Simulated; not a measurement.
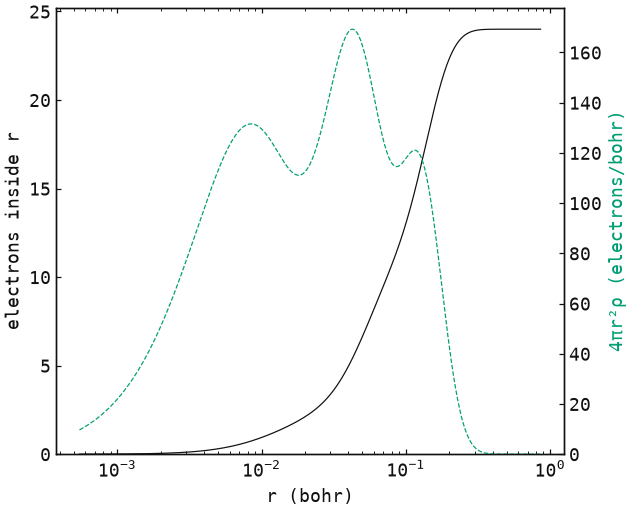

The uranium ion U⁶⁸⁺ in the configuration [Ne] 3s2 3p4 3d8 (high spin). Method: scalar-relativistic Kohn-Sham, r2SCAN, spin-polarised, spherical densities, finite nucleus; computed with the in-house radial solver.

The plot shows the number of electrons inside radius r (solid) and the radial density 4πr²ρ (dashed).

### Describe it and give its main numbers.

The count levels off at 24 electrons. Half of them lie within 0.0913 bohr, 90 % within 0.186 bohr and 99 % within 0.267 bohr. The radial density has minima at 0.0180 and 0.0865 bohr, where the count stands at 1.9 and 11.5; these part the shells that the density resolves.

The run behind this needed 0.17 s (wall time) on one thread (processor not recorded).
